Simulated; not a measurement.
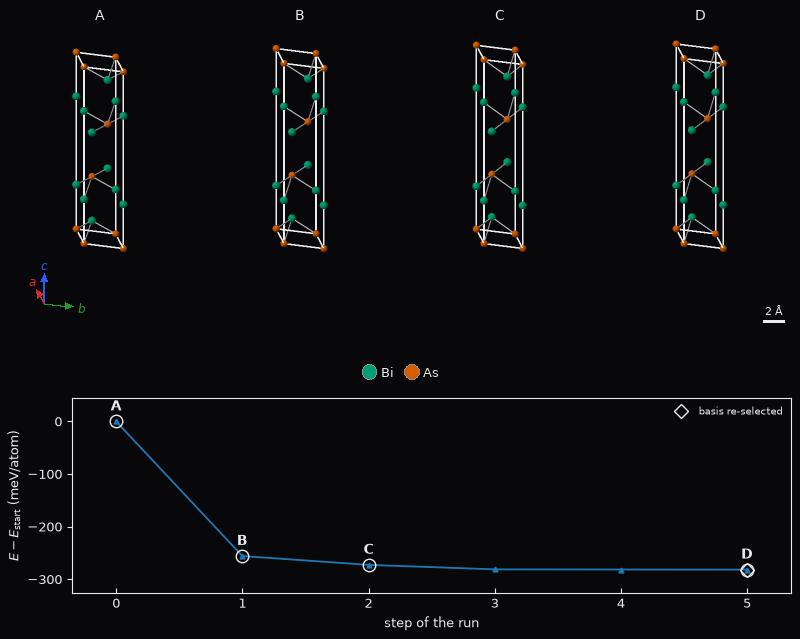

Frames of a relaxation of a crystal of Bi₂As (built on the cadmium chloride_166 type) (coarse preliminary run), marked on the history of the run. Style: ball-and-stick. Shown: the conventional cell (3 times the calculation's cell), from a free direction. Lengths and directions refer to the drawn axes.

Case: anti-cadmium chloride type (R-3m, No. 166).

All numbers below come from an electronic-structure code, DFT PBE, scalar-relativistic, plane waves, PAW. (plane-wave cutoff 420 eV; k-point mesh 6 × 6 × 6; occupations gaussian; smearing width 0.1 eV; no spin polarisation; cell and atoms relaxed; force threshold 0.04 eV/Å; at most 70 steps)

Q: What happens along the run?

A: Over 4 accepted moves (5 points after the start) the energy falls by 282 meV per atom. Largest force component: 2.7 eV/Å at the start, 0.031 eV/Å at the end. Pressure: 9.24 GPa at the start and −0.11 GPa at the end. At 1 point the geometry stayed and the basis and grid were re-selected for the new cell (energy shift of 0.2 meV per atom at most each time). The largest moves relative to the cell, 0.28 Å, are those of Bi atoms. As stays in place. Cell: a = b 4.023 → 4.009 Å (−0.4 %), c 18.227 → 19.084 Å (+4.7 %). Volume +4.0 %. Among the contacts that change: As–Bi 2.775 → 2.978 Å. Among the angles between lasting bonds that change: Bi–As–Bi 87.1° → 95.4°, As–Bi–As 92.9° → 84.6°, Bi–As–Bi 92.9° → 84.6°. The space group stays R-3m (No. 166). From step 0 to 1: Bi atoms move most (0.20 Å), volume +4.2 %, energy −256 meV per atom. From step 1 to 2: Bi atoms move most (0.12 Å), volume −3.5 %, energy −16.8 meV per atom. From step 2 to 5: Bi atoms move most (0.05 Å), volume +3.3 %, energy −9.0 meV per atom.

The PBE cell relaxation behind this (3 atoms in its input) took 43 s on one thread of Intel Xeon Platinum 8259CL (Skylake/Cascade Lake), with a peak memory of 0.45 GiB. The command was `dft run input.yaml --threads 1 --pin off --max-ram 2560MiB --backend cpu --events-out ev --progress --plain --runs-dir out`. The host was shared, and the program was a development build.
